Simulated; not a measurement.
**Run report: C2H4ClFSi, molecular dynamics (part 5 of 6)**

Continued. System: C2H4ClFSi. Method: RKS PBE-D4/STO-3G. It belongs to a series of runs on one base structure; here: dynamics from the start.

Geometry of the input (Å):
```
F  -1.2879  -1.3980  1.0363
C  -1.2997  -0.0925  0.6589
Cl -2.8635  0.7499  1.1673
C  -0.3204  0.5641  -0.0105
Si 1.2778  -0.2243  -0.5522
H  -0.5086  1.6269  -0.2293
H  2.3977  0.4742  0.0644
H  1.2897  -1.6224  -0.1519
H  1.4034  -0.1241  -2.0001
```

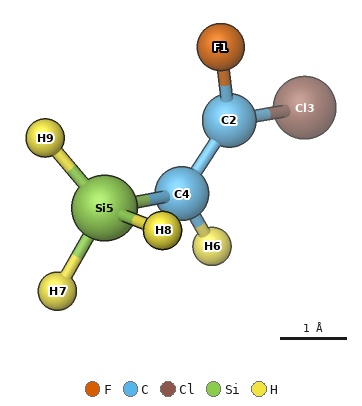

Figure 1. The geometry at step 463 of the log (ball-and-stick view, seen at a tilt; atoms are numbered from 1 in the order of the input).

## Trajectory as extended XYZ, continued
```
9
Properties=species:S:1:pos:R:3:forces:R:3 step=357 time_fs=178.5 energy=-24947.46793 temperature=488.5
F    -1.2795   -1.3435    0.8393    0.5564   0.0987   0.3501
C    -1.2003    0.0189    0.7224   -2.8885  -2.0556   0.4400
Cl   -2.8485    0.6992    1.1830   -0.0322   0.4916   0.3251
C    -0.2720    0.6783    0.0641    1.0343  -0.5393  -1.1575
Si    1.1937   -0.2925   -0.5155    1.7344   0.6267   0.6087
H    -0.4552    1.7118   -0.1079    0.1365   1.5892  -0.3059
H     2.0695    0.7479   -1.1043   -0.1870  -0.6701   0.1214
H     1.7344   -0.6689    0.8215    0.1361  -0.2511  -0.9555
H     1.1309   -1.4694   -1.4353   -0.4900   0.7098   0.5737
9
Properties=species:S:1:pos:R:3:forces:R:3 step=365 time_fs=182.5 energy=-24947.41390 temperature=433.5
F    -1.2860   -1.3684    0.8428    0.5474   1.1336   0.1835
C    -1.2257    0.0200    0.7477    0.1627  -1.2052  -1.5633
Cl   -2.8428    0.6994    1.1804   -0.5908   0.6517   0.5446
C    -0.2693    0.7031    0.0317   -1.3838  -0.0890   0.7037
Si    1.1927   -0.2888   -0.5157    2.7026   2.3391   3.0604
H    -0.4035    1.8177   -0.0458    0.3134  -0.9254  -0.1100
H     2.1339    0.6580   -1.1507   -0.3454  -0.3620   0.2164
H     1.8223   -0.7161    0.8305   -0.5783   0.2604  -1.7145
H     1.1439   -1.3881   -1.3441   -0.8278  -1.8033  -1.3209
9
Properties=species:S:1:pos:R:3:forces:R:3 step=372 time_fs=186.0 energy=-24947.50221 temperature=532.6
F    -1.2881   -1.3832    0.8472    0.4548   1.3201   0.0777
C    -1.2485    0.0078    0.7551    1.8255  -0.2635  -2.5329
Cl   -2.8398    0.7018    1.1800   -1.0085   0.7107   0.6701
C    -0.2785    0.7205    0.0096   -1.6847  -0.9004   1.7794
Si    1.2028   -0.2772   -0.5049    0.0556  -0.4852  -1.0995
H    -0.3289    1.8526   -0.0116   -0.0783  -1.2242  -0.1142
H     2.1562    0.5386   -1.1715    0.4411   0.7202  -0.4302
H     1.8457   -0.7379    0.6567    0.5596  -0.5115   1.2226
H     1.0582   -1.4724   -1.3777   -0.5651   0.6339   0.4269
9
Properties=species:S:1:pos:R:3:forces:R:3 step=380 time_fs=190.0 energy=-24947.52052 temperature=556.6
F    -1.2870   -1.3902    0.8528    0.4107   1.1521  -0.0524
C    -1.2545   -0.0094    0.7342    1.2720   0.1691  -2.0619
Cl   -2.8402    0.7074    1.1822   -0.8738   0.5412   0.6204
C    -0.3071    0.7241    0.0047   -0.0155  -3.6368   1.5628
Si    1.2154   -0.2655   -0.4971   -0.0104  -1.4238  -1.7847
H    -0.2572    1.7888    0.0125   -0.5274   1.5042  -0.0542
H     2.2223    0.4849   -1.2421   -0.3677   0.2852   0.0369
H     1.9400   -0.8278    0.6027    0.0743  -0.0935   0.7826
H     0.8859   -1.4934   -1.3678    0.0378   1.5023   0.9504
9
Properties=species:S:1:pos:R:3:forces:R:3 step=387 time_fs=193.5 energy=-24947.52681 temperature=568.3
F    -1.2833   -1.3888    0.8574    0.3656   0.6804  -0.1093
C    -1.2474   -0.0238    0.6948   -1.0197  -0.4695  -0.3495
Cl   -2.8438    0.7142    1.1863   -0.4166   0.2832   0.4182
C    -0.3322    0.6973    0.0162    2.5237   1.0062   0.2714
Si    1.2265   -0.2607   -0.4976    1.6802  -0.1914   1.1962
H    -0.2601    1.8382    0.0253   -0.8007  -1.5026  -0.0495
H     2.2443    0.4794   -1.3050   -0.9041  -0.1363   0.4641
H     2.0358   -0.9201    0.6587   -1.2421   1.0457  -1.2125
H     0.7289   -1.3524   -1.2592   -0.1862  -0.7156  -0.6292
9
Properties=species:S:1:pos:R:3:forces:R:3 step=395 time_fs=197.5 energy=-24947.63768 temperature=692.5
F    -1.2764   -1.3825    0.8619    0.2204  -0.2227  -0.0677
C    -1.2517   -0.0458    0.6456   -2.3363  -0.5645   0.8459
Cl   -2.8494    0.7232    1.1926   -0.0033   0.0348   0.1193
C    -0.3313    0.6733    0.0329    3.3508   0.1443  -0.3152
Si    1.2459   -0.2567   -0.4933   -1.2827  -0.2493   0.3187
H    -0.3680    1.7506    0.0315   -0.4158   0.8854  -0.1620
H     2.1619    0.4670   -1.3269    0.1365   0.4373  -0.2968
H     1.9939   -0.8973    0.5849   -0.1621   0.2264   0.1103
H     0.5284   -1.2748   -1.2109    0.4926  -0.6915  -0.5526
9
Properties=species:S:1:pos:R:3:forces:R:3 step=403 time_fs=201.5 energy=-24947.47851 temperature=522.3
F    -1.2677   -1.3782    0.8660   -0.0604  -1.4402   0.1606
C    -1.2823   -0.0729    0.6052   -0.5064   1.2124   0.2853
Cl   -2.8552    0.7324    1.1996    0.1445  -0.1162  -0.1303
C    -0.2914    0.6541    0.0474    0.1985   1.1230   0.5805
Si    1.2584   -0.2535   -0.4888   -3.5816  -0.4537  -2.6832
H    -0.5389    1.7383    0.0121    0.5407  -0.3308  -0.2564
H     2.0863    0.5106   -1.3815    0.2997   0.2391  -0.1434
H     1.9414   -0.8525    0.5479    1.1819  -0.8115   1.7062
H     0.4107   -1.2929   -1.2386    1.7832   0.5779   0.4807
9
Properties=species:S:1:pos:R:3:forces:R:3 step=410 time_fs=205.0 energy=-24947.46613 temperature=511.7
F    -1.2604   -1.3832    0.8706   -0.2902  -1.4536   0.2153
C    -1.3154   -0.0855    0.5731    1.3858   1.7959  -0.0494
Cl   -2.8599    0.7401    1.2052    0.1538  -0.1889  -0.2632
C    -0.2527    0.6460    0.0653   -2.9341   1.5013   0.9348
Si    1.2555   -0.2528   -0.4943    0.3670  -0.2054   0.0236
H    -0.6274    1.7235   -0.0344    1.3764  -1.0973  -0.1261
H     2.0534    0.5766   -1.4437   -0.2378  -0.5123   0.7452
H     2.0067   -0.8839    0.6760   -0.5494   0.7461  -1.2073
H     0.5059   -1.2616   -1.2219    0.7286  -0.5859  -0.2729
9
Properties=species:S:1:pos:R:3:forces:R:3 step=418 time_fs=209.0 energy=-24947.57057 temperature=630.8
F    -1.2542   -1.3986    0.8770   -0.4612   0.0695  -0.1832
C    -1.3377   -0.0808    0.5373    1.6729   0.3600   0.8332
Cl   -2.8645    0.7481    1.2106    0.2232  -0.2686  -0.4117
C    -0.2394    0.6479    0.0966   -2.1203  -2.1564   0.5242
Si    1.2531   -0.2524   -0.5006    0.8539   0.1543   1.1963
H    -0.5650    1.6301   -0.1147    0.2457   2.2354  -0.4211
H     1.9949    0.5939   -1.4237    0.2621   0.0082   0.2857
H     2.0216   -0.8304    0.6803   -0.4933   0.6990  -1.1875
H     0.7101   -1.3188   -1.2487   -0.1831  -1.1015  -0.6359
9
Properties=species:S:1:pos:R:3:forces:R:3 step=425 time_fs=212.5 energy=-24947.52699 temperature=587.1
F    -1.2518   -1.4124    0.8816   -0.5206   1.1749  -0.5605
C    -1.3411   -0.0722    0.5144    0.1190  -1.0553   1.9836
Cl   -2.8678    0.7542    1.2139    0.3152  -0.3705  -0.5182
C    -0.2512    0.6368    0.1277   -0.7466   1.7188  -1.8244
Si    1.2538   -0.2521   -0.5025   -1.8773  -1.3091  -2.2403
H    -0.4512    1.7177   -0.2137    0.4034  -1.4178   0.8467
H     1.9724    0.6087   -1.3694    0.6370   0.6822  -0.3876
H     1.9909   -0.7076    0.5633    1.4631  -0.6517   1.8147
H     0.8793   -1.4788   -1.3333    0.2068   1.2285   0.8860
9
Properties=species:S:1:pos:R:3:forces:R:3 step=433 time_fs=216.5 energy=-24947.55109 temperature=614.3
F    -1.2530   -1.4196    0.8827   -0.5222   1.4227  -0.6957
C    -1.3435   -0.0743    0.5116   -0.7804  -1.1710   2.3451
Cl   -2.8703    0.7597    1.2156    0.3295  -0.4572  -0.5141
C    -0.2714    0.6390    0.1427    1.3900  -0.1084  -2.2083
Si    1.2481   -0.2576   -0.5136    1.2448  -0.5315  -0.2327
H    -0.2851    1.6793   -0.2219   -0.6360   0.1469   0.6285
H     2.0150    0.6978   -1.3411   -0.3999  -0.2980   0.2950
H     2.1136   -0.6281    0.6170   -0.2420   0.0889  -0.1971
H     1.0889   -1.5136   -1.3228   -0.3838   0.9075   0.5793
9
Properties=species:S:1:pos:R:3:forces:R:3 step=441 time_fs=220.5 energy=-24947.31250 temperature=356.2
F    -1.2585   -1.4160    0.8784   -0.5334   0.4872  -0.4352
C    -1.3536   -0.0890    0.5375    0.3403   0.7013   1.3403
Cl   -2.8714    0.7632    1.2151    0.2208  -0.4546  -0.3387
C    -0.2777    0.6373    0.1313    0.7388  -2.1087  -1.3593
Si    1.2479   -0.2646   -0.5258    2.8877   2.2226   2.9720
H    -0.1993    1.6793   -0.1421   -0.9031   0.9585   0.2950
H     2.0110    0.7549   -1.2823   -0.5177  -0.4586   0.0574
H     2.2188   -0.5504    0.6696   -1.4901   0.2849  -1.4538
H     1.2438   -1.4487   -1.2473   -0.7433  -1.6327  -1.0777
9
Properties=species:S:1:pos:R:3:forces:R:3 step=448 time_fs=224.0 energy=-24947.48997 temperature=553.6
F    -1.2668   -1.4095    0.8717   -0.6000  -0.6449  -0.0888
C    -1.3594   -0.0958    0.5748    1.3753   1.9304   0.2552
Cl   -2.8716    0.7647    1.2134    0.0937  -0.3540  -0.1455
C    -0.2753    0.6165    0.1072   -0.4482   0.7495  -0.7490
Si    1.2593   -0.2632   -0.5257    0.3406   0.0753   0.2319
H    -0.2337    1.7760   -0.0384   -0.6997  -2.2641   0.4122
H     1.9508    0.7583   -1.2290    0.2921   0.4973  -0.9259
H     2.1534   -0.4533    0.5665    0.3146  -0.3847   0.8925
H     1.2904   -1.5303   -1.2751   -0.6684   0.3952   0.1174
9
Properties=species:S:1:pos:R:3:forces:R:3 step=456 time_fs=228.0 energy=-24947.60248 temperature=681.4
F    -1.2811   -1.4064    0.8632   -0.7273  -0.7913   0.0613
C    -1.3496   -0.0823    0.6205    1.7775   0.9696  -0.4451
Cl   -2.8714    0.7650    1.2110    0.0252  -0.1742   0.0265
C    -0.2786    0.5949    0.0720   -1.3967  -2.3348   0.6082
Si    1.2743   -0.2602   -0.5250   -0.1712   0.2435  -1.4376
H    -0.3624    1.6562    0.1232    0.0722   1.5617  -0.4358
H     1.9099    0.8099   -1.2821    0.0389  -0.3051  -0.3898
H     2.1289   -0.3944    0.5790    0.8139  -0.4958   1.2640
H     1.2509   -1.5759   -1.2943   -0.4325   1.3263   0.7483
9
Properties=species:S:1:pos:R:3:forces:R:3 step=463 time_fs=231.5 energy=-24947.53823 temperature=614.6
F    -1.2983   -1.4087    0.8562   -0.7522  -0.2311   0.1610
C    -1.3239   -0.0610    0.6569    0.2720  -1.5750  -0.1297
Cl   -2.8712    0.7646    1.2088    0.1030  -0.0455   0.1105
C    -0.2946    0.5603    0.0461   -0.5512   1.2040   0.7819
Si    1.2871   -0.2559   -0.5294    1.6605   2.6205   1.7644
H    -0.4688    1.6483    0.2171    0.8652  -0.0698  -1.0175
H     1.8834    0.8263   -1.3814   -0.1808  -1.0094   0.3977
H     2.1945   -0.4022    0.7277   -1.0981  -0.0502  -1.6692
H     1.1594   -1.4797   -1.2350   -0.3184  -0.8436  -0.3991
9
Properties=species:S:1:pos:R:3:forces:R:3 step=471 time_fs=235.5 energy=-24947.63001 temperature=717.8
F    -1.3237   -1.4133    0.8495   -0.5347  -0.0380   0.3929
C    -1.2923   -0.0550    0.6975   -1.4574  -2.6779   0.2036
Cl   -2.8704    0.7639    1.2069    0.2472  -0.0124   0.1668
C    -0.3176    0.5340    0.0249    1.2968   3.0552   0.2986
Si    1.3087   -0.2393   -0.5265   -0.6511   0.7144   1.0622
H    -0.4759    1.6441    0.1832    0.7798  -0.6478  -1.0481
H     1.8400    0.7250   -1.4549    0.4880   0.1088  -0.1654
H     2.1422   -0.4217    0.6975   -0.2454  -0.0115  -0.8277
H     1.0104   -1.4680   -1.2102    0.0769  -0.4909  -0.0829
9
Properties=species:S:1:pos:R:3:forces:R:3 step=478 time_fs=239.0 energy=-24947.50139 temperature=582.1
F    -1.3495   -1.4179    0.8462   -0.2463  -0.6743   0.6031
C    -1.2775   -0.0752    0.7339   -0.8494  -0.5689  -0.8712
Cl   -2.8688    0.7632    1.2057    0.3026  -0.0543   0.1971
C    -0.3261    0.5380    0.0102    1.6055  -0.4224   0.4713
Si    1.3245   -0.2207   -0.5202   -3.9724  -1.4174  -2.7997
H    -0.3911    1.5958    0.0277   -0.2004   1.9222  -0.3336
H     1.8542    0.6352   -1.5315    0.6214   0.4821  -0.2453
H     2.0772   -0.4459    0.5886    1.9079  -0.4234   2.1774
H     0.8906   -1.5201   -1.2016    0.8311   1.1564   0.8009
9
Properties=species:S:1:pos:R:3:forces:R:3 step=486 time_fs=243.0 energy=-24947.50277 temperature=584.4
F    -1.3809   -1.4288    0.8469    0.0412  -1.3964   0.6966
C    -1.2700   -0.1032    0.7644    0.2777   2.2547  -2.1896
Cl   -2.8658    0.7623    1.2052    0.2977  -0.1178   0.1891
C    -0.3180    0.5471   -0.0007    0.6554   1.8611   0.6640
Si    1.3262   -0.2056   -0.5237   -0.2631  -0.5970   0.0511
H    -0.3203    1.6900   -0.1889   -0.7822  -1.7888   0.7562
H     1.9438    0.5830   -1.6307   -0.2001  -0.2656   0.9342
H     2.2001   -0.5119    0.6687   -0.4758   0.4375  -1.0107
H     0.8601   -1.4522   -1.0988    0.4493  -0.3877  -0.0909
9
Properties=species:S:1:pos:R:3:forces:R:3 step=494 time_fs=247.0 energy=-24947.40240 temperature=475.6
F    -1.4119   -1.4495    0.8532    0.4974  -0.1093   0.5706
C    -1.2598   -0.1059    0.7678    0.4194   1.8585  -2.5319
Cl   -2.8615    0.7608    1.2054    0.3892  -0.1237   0.1055
C    -0.3013    0.5725   -0.0025   -0.0554  -1.5869   1.3296
Si    1.3250   -0.1937   -0.5278    1.0151  -0.4654   1.6353
H    -0.3613    1.6101   -0.3084   -0.8533   0.8851   0.5740
H     2.0147    0.5074   -1.6127   -0.2178   0.1675   0.3391
H     2.2843   -0.5226    0.6478   -1.1561   0.7129  -1.3898
H     0.8941   -1.4442   -1.0073   -0.0386  -1.3387  -0.6322
9
Properties=species:S:1:pos:R:3:forces:R:3 step=501 time_fs=250.5 energy=-24947.47576 temperature=557.7
F    -1.4358   -1.4686    0.8625    0.9466   1.6587   0.3543
C    -1.2475   -0.0899    0.7451   -0.6476  -0.5510  -1.5724
Cl   -2.8563    0.7591    1.2061    0.5317  -0.0853  -0.0274
C    -0.2864    0.5835    0.0086   -0.3029  -0.9044   0.7249
Si    1.3269   -0.1862   -0.5257   -1.9571  -2.5120  -1.1010
H    -0.5008    1.5988   -0.3369   -0.1897   0.4889   0.5350
H     2.0528    0.4615   -1.5558    0.1294   0.7867  -0.7654
H     2.2406   -0.4524    0.4858    1.0650  -0.0135   1.6890
H     0.9296   -1.5697   -0.9933    0.4247   1.1318   0.1630
9
Properties=species:S:1:pos:R:3:forces:R:3 step=509 time_fs=254.5 energy=-24947.48107 temperature=565.1
F    -1.4561   -1.4779    0.8757    1.2292   2.5996   0.0085
C    -1.2421   -0.0790    0.7015   -2.0150  -2.7200   0.0211
Cl   -2.8483    0.7567    1.2066    0.5803  -0.0259  -0.1519
C    -0.2739    0.5883    0.0287   -0.8556   1.5945  -0.5954
Si    1.3215   -0.1890   -0.5281    0.4711  -1.1685  -0.8795
H    -0.6655    1.6288   -0.2870    1.2609  -1.2643   0.7315
H     2.0948    0.5022   -1.5719   -0.7267   0.0775   0.0810
H     2.3107   -0.3627    0.5015    0.0041   0.1386   0.7317
H     1.0205   -1.5811   -0.9636    0.0517   0.7686   0.0530
9
Properties=species:S:1:pos:R:3:forces:R:3 step=516 time_fs=258.0 energy=-24947.35954 temperature=435.7
F    -1.4658   -1.4697    0.8874    1.1857   2.0492  -0.2541
C    -1.2569   -0.0955    0.6621   -1.6661  -2.2815   0.4542
Cl   -2.8391    0.7546    1.2066    0.4394   0.0424  -0.1887
C    -0.2706    0.6033    0.0422    0.0030  -2.4482   0.3289
Si    1.3176   -0.1962   -0.5340    2.8177   2.0316   1.7756
H    -0.6826    1.5540   -0.1649    0.3188   2.3466  -0.4550
H     2.0538    0.5564   -1.5886   -0.8087  -0.2839   0.3876
H     2.3896   -0.2747    0.6212   -1.7920   0.1573  -1.4561
H     1.1068   -1.5126   -0.9356   -0.4977  -1.6135  -0.5924
9
Properties=species:S:1:pos:R:3:forces:R:3 step=524 time_fs=262.0 energy=-24947.77307 temperature=889.8
F    -1.4682   -1.4462    0.8991    0.7733  -0.4446  -0.2055
C    -1.2922   -0.1377    0.6213   -0.1380   1.2630  -0.0495
Cl   -2.8271    0.7524    1.2059    0.0361   0.1453  -0.1004
C    -0.2709    0.5997    0.0598   -1.6152  -0.2632   0.0907
Si    1.3252   -0.1967   -0.5330   -0.1475  -0.1267   0.7158
H    -0.6190    1.6832   -0.0605    1.1004  -1.2421   0.0504
H     1.9077    0.5920   -1.5727    0.1405   0.3112  -0.6082
H     2.2625   -0.1567    0.5866   -0.0331  -0.1533  -0.0570
H     1.1479   -1.5966   -0.9670   -0.1166   0.5103   0.1637
9
Properties=species:S:1:pos:R:3:forces:R:3 step=532 time_fs=266.0 energy=-24947.59567 temperature=696.6
F    -1.4643   -1.4263    0.9092    0.4037  -2.6687  -0.0007
C    -1.3300   -0.1645    0.5803    0.7192   3.9359  -0.2235
Cl   -2.8148    0.7508    1.2047   -0.4513   0.3217   0.0281
C    -0.2877    0.5869    0.0790   -0.4286  -1.2879  -0.1247
Si    1.3320   -0.1967   -0.5296   -2.3735  -0.3963  -1.7548
H    -0.4252    1.7006    0.0379   -0.0295  -0.8960  -0.0362
H     1.7681    0.6576   -1.6243    0.2275  -0.1777  -0.0277
H     2.1472   -0.0533    0.5691    1.8022  -0.0704   1.6417
H     1.1676   -1.6322   -0.9820    0.1303   1.2394   0.4979
9
Properties=species:S:1:pos:R:3:forces:R:3 step=539 time_fs=269.5 energy=-24947.47984 temperature=569.3
F    -1.4580   -1.4246    0.9177    0.2750  -1.7737  -0.4548
C    -1.3570   -0.1511    0.5430    0.0292   1.9334   0.8854
Cl   -2.8057    0.7506    1.2038   -0.8668   0.5511   0.1488
C    -0.3072    0.5619    0.0940    1.7208  -2.5650  -0.9028
Si    1.3291   -0.1973   -0.5319   -0.0119   2.7596   1.5624
H    -0.2455    1.6254    0.1224   -0.7627   1.4802  -0.0575
H     1.6752    0.6975   -1.6785    0.1751  -0.6987   0.6928
H     2.2244    0.0202    0.7015   -0.5399  -0.4830  -1.6396
H     1.1967   -1.5386   -0.9436   -0.0188  -1.2040  -0.2346
9
Properties=species:S:1:pos:R:3:forces:R:3 step=547 time_fs=273.5 energy=-24947.40457 temperature=485.4
F    -1.4489   -1.4351    0.9236   -0.0251   0.1906  -1.1270
C    -1.3883   -0.1160    0.5121   -0.6185  -1.9219   2.1357
Cl   -2.7988    0.7526    1.2034   -1.3012   0.8771   0.3013
C    -0.3073    0.5131    0.1007    3.2566   2.3920  -1.0563
Si    1.3247   -0.1861   -0.5275   -0.1481   0.5136   1.7666
H    -0.1548    1.6472    0.2037   -1.1792  -1.4527  -0.3871
H     1.5998    0.6605   -1.6628    0.4825   0.0773  -0.2363
H     2.2592    0.0415    0.6558   -0.5426  -0.3271  -1.3805
H     1.2309   -1.5688   -0.9228    0.0756  -0.3490  -0.0165
9
Properties=species:S:1:pos:R:3:forces:R:3 step=554 time_fs=277.0 energy=-24947.32748 temperature=400.5
F    -1.4411   -1.4439    0.9216   -0.3735   0.9437  -1.2687
C    -1.4193   -0.1019    0.5056    1.8620  -2.8288   1.4920
Cl   -2.7973    0.7575    1.2041   -1.5735   1.1205   0.4284
C    -0.2778    0.4877    0.0963    0.0099  -0.0060  -0.0324
Si    1.3197   -0.1734   -0.5171   -1.8269  -2.6612  -1.8804
H    -0.2097    1.5535    0.2325   -0.4902   1.2379  -0.3401
H     1.5895    0.6277   -1.6674    0.4491   0.3273  -0.5931
H     2.2462    0.0238    0.4697    1.9202   0.3796   1.7548
H     1.2672   -1.6467   -0.9094    0.0228   1.4869   0.4394
9
Properties=species:S:1:pos:R:3:forces:R:3 step=562 time_fs=281.0 energy=-24947.46996 temperature=554.0
F    -1.4350   -1.4477    0.9101   -0.6404   0.3754  -0.8612
C    -1.4320   -0.1183    0.5155    3.6653  -2.0078   0.6035
Cl   -2.8019    0.7675    1.2065   -1.3520   0.9711   0.3168
C    -0.2452    0.4632    0.0919   -3.4001   1.7682   1.3151
Si    1.3079   -0.1698   -0.5126    2.3742   0.1015  -1.0383
H    -0.3425    1.5705    0.2108    0.2816  -0.3476  -0.6255
H     1.6328    0.6197   -1.7319   -0.1202  -0.4486   0.5499
H     2.4318    0.0426    0.4296   -0.5701   0.0290  -0.1823
H     1.3081   -1.5685   -0.8436   -0.2383  -0.4413  -0.0780
```

The PBE-D4/STO-3G dynamics run behind this (9 atoms in its input) took 8 min of wall time on one thread of Intel Xeon 6975P-C (Granite Rapids). Launch command: `dft run input.yaml --threads 1 --pin off --max-ram 2048MiB --backend cpu --events-out ev --progress --plain --runs-dir out`. The host was shared, and the program was a development build.
